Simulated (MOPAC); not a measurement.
**Geometry relaxation of C₂H₂Cl₂Sn (part 1 of 2)**

System: C₂H₂Cl₂Sn.
Method: PM6-D3H4, closed shell, dispersion D3H4 (MOPAC 23.2.5).

The atoms were displaced at random from an optimised geometry.

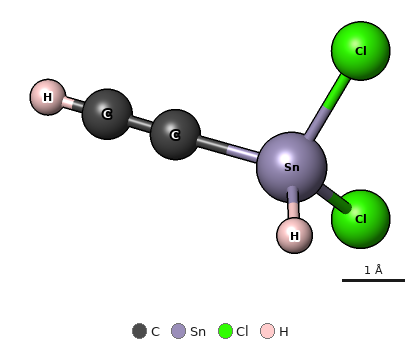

Figure 1. The structure as given in the input (ball-and-stick view, seen at a tilt). Sticks mark near contacts.

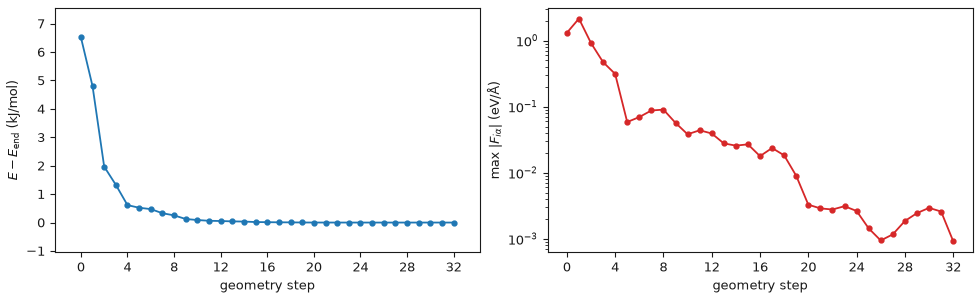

Figure 2. Progress of the relaxation, step by step (steps are counted from 0).

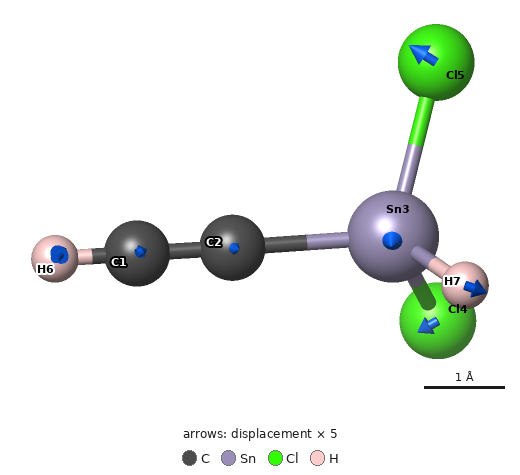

Figure 3. The starting structure with the displacements as blue arrows, magnified 5 times (ball-and-stick view, seen at a tilt). The two geometries are laid on each other by the best rigid fit. The atom that moves furthest after the best rigid fit is Cl5 (0.083 Å). By element the largest moves are Cl 0.083 Å, H 0.065 Å, Sn 0.065 Å, C 0.030 Å. Among the contacts that change: Sn3–Cl5 2.283 → 2.345 Å, Sn3–Cl4 2.299 → 2.345 Å, C2–Sn3 2.048 → 2.020 Å, Sn3–H7 1.696 → 1.678 Å. Among the angles that change: C2–Sn3–H7 114.6° → 118.8°, C2–Sn3–Cl4 108.2° → 106.0°. The energy falls by 6.52 kJ/mol in 32 geometry steps. The largest force component goes from 1.3 to 0.00093 eV/Å. (Atoms are counted from 1 in the order of the input.)

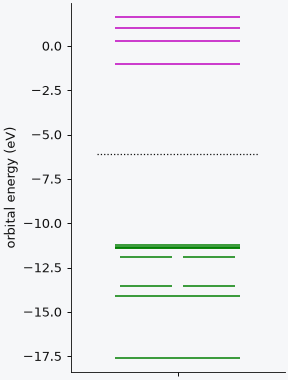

Figure 4. Orbital energies near the frontier; the dotted line parts filled from empty levels, and levels within 0.02 eV of each other stand side by side. Highest filled −11.21 eV, lowest empty −1.00 eV, 10.21 eV apart.

These pictures come from the run below.

**The input (job.mop)**
```
PM6-D3H4 DISP GRADIENTS GNORM=0.05 MULLIK SINGLET EF CYCLES=300 CHARGE=0 AUX(PRECISION=9) THREADS=1


C     -1.678785 +1     1.342248 +1     0.372954 +1
C     -0.744888 +1     0.579764 +1     0.240046 +1
Sn     0.829475 +1    -0.701810 +1    -0.029147 +1
Cl     0.171185 +1    -2.347954 +1    -1.492145 +1
Cl     2.520528 +1     0.434786 +1    -1.059582 +1
H     -2.478653 +1     2.000640 +1     0.510478 +1
H      1.435160 +1    -1.386977 +1     1.398935 +1
```

Run as:
```bash
mopac job.mop
```

**What the program printed**
```
MOPAC v23.2.5
PM6-D3H4 CALCULATION RESULTS

 *  PM6-D3H4   - CORRECT DISPERSION AND HYDROGEN BOND TERMS USING THE D3H4 METHOD
 *  SINGLET    - SPIN STATE DEFINED AS A SINGLET
 *
 *
 *
 *                 CHARGE ON SYSTEM = 0
 *
 *
 *
 *  EF         - USE EF ROUTINE FOR MINIMUM SEARCH
 *  THREADS=1  - MULTI-THREADING NOT USED
 *  CYCLES=    - DO A MAXIMUM OF 300 STEPS
 *  GNORM      - EXIT WHEN GRADIENT NORM DROPS BELOW 0.050
 *  AUX        - OUTPUT AUXILIARY INFORMATION
 *  GRADIENTS  - ALL GRADIENTS TO BE PRINTED
 *  DISP       - PRINT DISPERSION AND HYDROGEN BOND ENERGIES
 *  MULLIK     - THE MULLIKEN ANALYSIS TO BE PERFORMED
PM6-D3H4 DISP GRADIENTS GNORM=0.05 MULLIK SINGLET EF CYCLES=300 CHARGE=0 AUX(PRECISION=9) THREADS=1

   ATOM   CHEMICAL          X               Y               Z
  NUMBER   SYMBOL      (ANGSTROMS)     (ANGSTROMS)     (ANGSTROMS)

     1       C         -1.67878500  *   1.34224800  *   0.37295400  *
     2       C         -0.74488800  *   0.57976400  *   0.24004600  *
     3      Sn          0.82947500  *  -0.70181000  *  -0.02914700  *
     4      Cl          0.17118500  *  -2.34795400  *  -1.49214500  *
     5      Cl          2.52052800  *   0.43478600  *  -1.05958200  *
     6       H         -2.47865300  *   2.00064000  *   0.51047800  *
     7       H          1.43516000  *  -1.38697700  *   1.39893500  *

          CARTESIAN COORDINATES

    NO.       ATOM           X           Y           Z

     1         C         -1.6788      1.3422      0.3730
     2         C         -0.7449      0.5798      0.2400
     3        Sn          0.8295     -0.7018     -0.0291
     4        Cl          0.1712     -2.3480     -1.4921
     5        Cl          2.5205      0.4348     -1.0596
     6         H         -2.4787      2.0006      0.5105
     7         H          1.4352     -1.3870      1.3989

           Empirical Formula: C2 H2 Sn Cl2  =     7 atoms

      MOLECULAR POINT GROUP   :   Cs

 SINGLET STATE CALCULATION

      RHF CALCULATION, NO. OF DOUBLY OCCUPIED LEVELS = 14

          Geometry optimization using EF

          DIAGONAL MATRIX USED AS START HESSIAN

 CYCLE:     1 TIME:   0.012 TIME LEFT:  2.00D  GRAD.:    53.868 HEAT:  15.50766
 CYCLE:     2 TIME:   0.012 TIME LEFT:  2.00D  GRAD.:    94.943 HEAT:  15.09662
 CYCLE:     3 TIME:   0.004 TIME LEFT:  2.00D  GRAD.:    42.442 HEAT:  14.41947
 CYCLE:     4 TIME:   0.008 TIME LEFT:  2.00D  GRAD.:    24.310 HEAT:  14.26614
 CYCLE:     5 TIME:   0.004 TIME LEFT:  2.00D  GRAD.:    12.688 HEAT:  14.09541
 CYCLE:     6 TIME:   0.004 TIME LEFT:  2.00D  GRAD.:     3.255 HEAT:  14.07343
 CYCLE:     7 TIME:   0.008 TIME LEFT:  2.00D  GRAD.:     3.343 HEAT:  14.06191
 CYCLE:     8 TIME:   0.004 TIME LEFT:  2.00D  GRAD.:     4.338 HEAT:  14.02728
 CYCLE:     9 TIME:   0.004 TIME LEFT:  2.00D  GRAD.:     3.684 HEAT:  14.00929
 CYCLE:    10 TIME:   0.004 TIME LEFT:  2.00D  GRAD.:     2.735 HEAT:  13.97871
 CYCLE:    11 TIME:   0.008 TIME LEFT:  2.00D  GRAD.:     1.767 HEAT:  13.97012
 CYCLE:    12 TIME:   0.004 TIME LEFT:  2.00D  GRAD.:     1.421 HEAT:  13.96366
 CYCLE:    13 TIME:   0.008 TIME LEFT:  2.00D  GRAD.:     1.349 HEAT:  13.96184
 CYCLE:    14 TIME:   0.008 TIME LEFT:  2.00D  GRAD.:     1.205 HEAT:  13.95872
 CYCLE:    15 TIME:   0.008 TIME LEFT:  2.00D  GRAD.:     0.994 HEAT:  13.95723
 CYCLE:    16 TIME:   0.004 TIME LEFT:  2.00D  GRAD.:     1.261 HEAT:  13.95311
 CYCLE:    17 TIME:   0.008 TIME LEFT:  2.00D  GRAD.:     0.760 HEAT:  13.95199
 CYCLE:    18 TIME:   0.008 TIME LEFT:  2.00D  GRAD.:     0.858 HEAT:  13.95082
 CYCLE:    19 TIME:   0.008 TIME LEFT:  2.00D  GRAD.:     0.671 HEAT:  13.95035
 CYCLE:    20 TIME:   0.008 TIME LEFT:  2.00D  GRAD.:     0.365 HEAT:  13.94937
 CYCLE:    21 TIME:   0.008 TIME LEFT:  2.00D  GRAD.:     0.169 HEAT:  13.94904
 CYCLE:    22 TIME:   0.004 TIME LEFT:  2.00D  GRAD.:     0.141 HEAT:  13.94900
 CYCLE:    23 TIME:   0.008 TIME LEFT:  2.00D  GRAD.:     0.138 HEAT:  13.94892
 CYCLE:    24 TIME:   0.008 TIME LEFT:  2.00D  GRAD.:     0.130 HEAT:  13.94885
 CYCLE:    25 TIME:   0.004 TIME LEFT:  2.00D  GRAD.:     0.098 HEAT:  13.94881
 CYCLE:    26 TIME:   0.016 TIME LEFT:  2.00D  GRAD.:     0.068 HEAT:  13.94880
 CYCLE:    27 TIME:   0.008 TIME LEFT:  2.00D  GRAD.:     0.055 HEAT:  13.94880
 CYCLE:    28 TIME:   0.008 TIME LEFT:  2.00D  GRAD.:     0.052 HEAT:  13.94880
 CYCLE:    29 TIME:   0.008 TIME LEFT:  2.00D  GRAD.:     0.080 HEAT:  13.94882
 CYCLE:    30 TIME:   0.008 TIME LEFT:  2.00D  GRAD.:     0.114 HEAT:  13.94885
 CYCLE:    31 TIME:   0.004 TIME LEFT:  2.00D  GRAD.:     0.132 HEAT:  13.94888
 CYCLE:    32 TIME:   0.008 TIME LEFT:  2.00D  GRAD.:     0.097 HEAT:  13.94887
 CYCLE:    33 TIME:   0.008 TIME LEFT:  2.00D  GRAD.:     0.042 HEAT:  13.94886

     GRADIENT =  0.04161 IS LESS THAN CUTOFF =  0.05000

 -------------------------------------------------------------------------------
 PM6-D3H4 DISP GRADIENTS GNORM=0.05 MULLIK SINGLET EF CYCLES=300 CHARGE=0 AUX(PRECISION=9) THREADS=1

     GEOMETRY OPTIMISED USING EIGENVECTOR FOLLOWING (EF).
     SCF FIELD WAS ACHIEVED

                              PM6-D3H4 CALCULATION

          FINAL HEAT OF FORMATION =         13.94886 KCAL/MOL =      58.36202 KJ/MOL

          TOTAL ENERGY            =     -19714.96972 KCAL/MOL = ELECTRONIC ENERGY + CORE-CORE REPULSION
          ENERGY OF ATOMS         =      19717.69260 KCAL/MOL
                              SUM =          2.72288 KCAL/MOL
          DISPERSION ENERGY       =         -0.77402 KCAL/MOL
                              SUM =          1.94886 KCAL/MOL = FINAL HEAT OF FORMATION

     *    WARNING - An energy term is incorrect or missing!

     *    FINAL HEAT OF FORMATION     =     13.94886 KCAL/MOL
     *    SUM OF CONTRIBUTIONS TO HoF =      1.94886 KCAL/MOL
     *                     DIFFERENCE =     12.00000 KCAL/MOL

          TOTAL ENERGY            =       -854.92200 EV
          ELECTRONIC ENERGY       =      -2278.00255 EV
          CORE-CORE REPULSION     =       1423.08055 EV
          COSMO AREA              =        152.05 SQUARE ANGSTROMS
          COSMO VOLUME            =        145.06 CUBIC ANGSTROMS

          GRADIENT NORM           =          0.04161          =       0.01573 PER ATOM
          IONIZATION POTENTIAL    =         11.211127 EV
          HOMO LUMO ENERGIES (EV) =        -11.211 -0.998
          NO. OF FILLED LEVELS    =         14
          MOLECULAR WEIGHT        =        215.6338         POINT GROUP:  C1

          MOLECULAR DIMENSIONS (Angstroms)

            Atom       Atom       Distance
            H     6   Cl     4     5.38868
           Cl     5   Cl     4     3.50459
            H     7    H     6     2.69002

          SCF CALCULATIONS        =         36

          WALL-CLOCK TIME         =      0.250 SECONDS
          COMPUTATION TIME        =      0.205 SECONDS

       FINAL  POINT  AND  DERIVATIVES

   PARAMETER     ATOM    TYPE            VALUE        GRADIENT
      1          1  C    CARTESIAN X    -1.641345     -0.021377  KCAL/ANGSTROM
      2          1  C    CARTESIAN Y     1.325001     -0.015331  KCAL/ANGSTROM
      3          1  C    CARTESIAN Z     0.328746     -0.005892  KCAL/ANGSTROM
      4          2  C    CARTESIAN X    -0.719588     -0.000851  KCAL/ANGSTROM
      5          2  C    CARTESIAN Y     0.559874     -0.004741  KCAL/ANGSTROM
      6          2  C    CARTESIAN Z     0.230999      0.005430  KCAL/ANGSTROM
      7          3 Sn    CARTESIAN X     0.832144      0.000962  KCAL/ANGSTROM
      8          3 Sn    CARTESIAN Y    -0.715531      0.006754  KCAL/ANGSTROM
      9          3 Sn    CARTESIAN Z     0.017794     -0.001477  KCAL/ANGSTROM
     10          4 Cl    CARTESIAN X     0.123993      0.008173  KCAL/ANGSTROM
     11          4 Cl    CARTESIAN Y    -2.347267     -0.015258  KCAL/ANGSTROM
     12          4 Cl    CARTESIAN Z    -1.509926      0.003678  KCAL/ANGSTROM
     13          5 Cl    CARTESIAN X     2.514400      0.004432  KCAL/ANGSTROM
     14          5 Cl    CARTESIAN Y     0.495180      0.021360  KCAL/ANGSTROM
     15          5 Cl    CARTESIAN Z    -1.078942      0.001687  KCAL/ANGSTROM
     16          6  H    CARTESIAN X    -2.437133      0.008514  KCAL/ANGSTROM
     17          6  H    CARTESIAN Y     1.983832      0.004943  KCAL/ANGSTROM
     18          6  H    CARTESIAN Z     0.418816     -0.000399  KCAL/ANGSTROM
     19          7  H    CARTESIAN X     1.464321      0.000148  KCAL/ANGSTROM
     20          7  H    CARTESIAN Y    -1.455327      0.002273  KCAL/ANGSTROM
     21          7  H    CARTESIAN Z     1.385325     -0.003027  KCAL/ANGSTROM

   ATOM   CHEMICAL          X               Y               Z
  NUMBER   SYMBOL      (ANGSTROMS)     (ANGSTROMS)     (ANGSTROMS)

     1       C         -1.64134529  *   1.32500142  *   0.32874628  *
     2       C         -0.71958790  *   0.55987380  *   0.23099863  *
     3      Sn          0.83214420  *  -0.71553142  *   0.01779424  *
     4      Cl          0.12399330  *  -2.34726739  *  -1.50992618  *
     5      Cl          2.51440050  *   0.49517955  *  -1.07894208  *
     6       H         -2.43713319  *   1.98383166  *   0.41881566  *
     7       H          1.46432083  *  -1.45532655  *   1.38532486  *

                             CARTESIAN COORDINATES

   1    C       -1.641345292     1.325001424     0.328746281
   2    C       -0.719587904     0.559873795     0.230998629
   3   Sn        0.832144196    -0.715531416     0.017794245
   4   Cl        0.123993298    -2.347267395    -1.509926176
   5   Cl        2.514400495     0.495179547    -1.078942081
   6    H       -2.437133187     1.983831657     0.418815658
   7    H        1.464320835    -1.455326555     1.385324860

           Empirical Formula: C2 H2 Sn Cl2  =     7 atoms

      MOLECULAR POINT GROUP   :   C1

                  EIGENVALUES
 -26.87351 -26.73598 -26.61253 -19.99106 -17.58664 -14.09070 -13.55919 -13.55499
 -11.91062 -11.89321 -11.42019 -11.38402 -11.32990 -11.21113  -0.99814   0.24744
   1.00698   1.60210   1.82865   3.07970   5.31541   6.69305  91.32205  91.53175
  91.66609  91.94117  92.11697  92.27894  92.60890  92.61015  92.97427  92.98764

              NET ATOMIC CHARGES AND DIPOLE CONTRIBUTIONS

  ATOM NO.   TYPE          CHARGE      No. of ELECS.   s-Pop       p-Pop       d-Pop
    1          C          -0.068611        4.0686     1.15962     2.90899
    2          C          -0.430503        4.4305     1.22520     3.20530
    3         Sn           1.227449        2.7726     1.13687     1.63568
    4         Cl          -0.435144        7.4351     1.99695     5.43627     0.00193
    5         Cl          -0.435260        7.4353     1.99695     5.43638     0.00193
    6          H           0.182108        0.8179     0.81789
    7          H          -0.040039        1.0400     1.04004
 DIPOLE           X         Y         Z       TOTAL
 POINT-CHG.    -0.994     0.073     5.030     5.128
 HYBRID        -0.481     0.541    -0.888     1.145
 SUM           -1.475     0.614     4.142     4.440

          ATOMIC ORBITAL ELECTRON POPULATIONS

     Atom    s        px        py        pz      x^2-y^2     xz        z^2       yz        xy
    1  C   1.15962   0.99042   0.97322   0.94534
    2  C   1.22520   1.08401   1.07459   1.04669
    3 Sn   1.13687   0.52751   0.52305   0.58513
    4 Cl   1.99695   1.93418   1.72382   1.77827   0.00028   0.00028   0.00030   0.00074   0.00032
    5 Cl   1.99695   1.71184   1.84406   1.88048   0.00033   0.00049   0.00022   0.00032   0.00056
    6  H   0.81789
    7  H   1.04004

           MULLIKEN POPULATION ANALYSIS

        MULLIKEN POPULATIONS AND CHARGES

      NO.  ATOM   POPULATION      CHARGE
        1    C     4.110280     -0.110280
        2    C     4.496673     -0.496673
        3   Sn     2.725453      1.274547
        4   Cl     7.430482     -0.430482
        5   Cl     7.430560     -0.430560
        6    H     0.765883      0.234117
        7    H     1.040669     -0.040669

          Chemical-Potential Equalization

          Energy                    =                  NaN   kcal/mol
          Pot(1)                    =                  NaN   eV
          Dipole correction(1)      =                  NaN   au

 *                    *
 * JOB ENDED NORMALLY *
 *                    *

 TOTAL JOB TIME:             0.25 SECONDS

 == MOPAC DONE ==
```

**Trajectory as extended XYZ (Å, eV, eV/Å), 30 of the 33 frames kept, from step=0 to step=32**
```
7
Properties=species:S:1:pos:R:3:forces:R:3 step=0 energy=0.67248
C    -1.6788    1.3422    0.3730    0.8471  -0.6646  -0.0480
C    -0.7449    0.5798    0.2400   -0.7255   0.5913  -0.0547
Sn    0.8295   -0.7018   -0.0291   -0.5723   0.1081   1.3099
Cl    0.1712   -2.3480   -1.4921   -0.2185  -0.4270  -0.4090
Cl    2.5205    0.4348   -1.0596    0.6015   0.4767  -0.4298
H    -2.4787    2.0006    0.5105    0.1942  -0.1739  -0.0619
H     1.4352   -1.3870    1.3989   -0.1265   0.0893  -0.3065
7
Properties=species:S:1:pos:R:3:forces:R:3 step=1 energy=0.65465
C    -1.6665    1.3308    0.3692   -2.1494   1.8006   0.3787
C    -0.7532    0.5906    0.2359    2.1375  -1.7735  -0.4023
Sn    0.8242   -0.7013   -0.0086   -0.5774   0.2937   0.3539
Cl    0.1687   -2.3552   -1.5085   -0.1056  -0.1432  -0.1352
Cl    2.5302    0.4418   -1.0744    0.2798   0.2554  -0.2147
H    -2.4757    1.9978    0.5083    0.3731  -0.3280  -0.1011
H     1.4336   -1.3857    1.3907    0.0419  -0.1052   0.1208
7
Properties=species:S:1:pos:R:3:forces:R:3 step=2 energy=0.62529
C    -1.6733    1.3417    0.3719    0.9184  -0.7619  -0.1515
C    -0.7427    0.5781    0.2260   -0.8172   0.6695   0.1379
Sn    0.8180   -0.6998    0.0110   -0.3181   0.2285  -0.5370
Cl    0.1672   -2.3629   -1.5243   -0.0018   0.1060   0.1182
Cl    2.5400    0.4487   -1.0891   -0.0134   0.0533  -0.0069
H    -2.4707    1.9918    0.5050    0.0372  -0.0223  -0.0296
H     1.4330   -1.3862    1.3863    0.1949  -0.2731   0.4689
7
Properties=species:S:1:pos:R:3:forces:R:3 step=3 energy=0.61864
C    -1.6686    1.3365    0.3767    0.4106  -0.3402  -0.1005
C    -0.7422    0.5779    0.2300   -0.3789   0.3070   0.0354
Sn    0.8127   -0.6966    0.0006    0.1990  -0.2149   0.4725
Cl    0.1677   -2.3641   -1.5185   -0.0308   0.0407   0.0419
Cl    2.5451    0.4498   -1.0863   -0.0284   0.0452  -0.0069
H    -2.4670    1.9868    0.5019    0.0201  -0.0088  -0.0007
H     1.4365   -1.3966    1.4217   -0.1917   0.1711  -0.4416
```
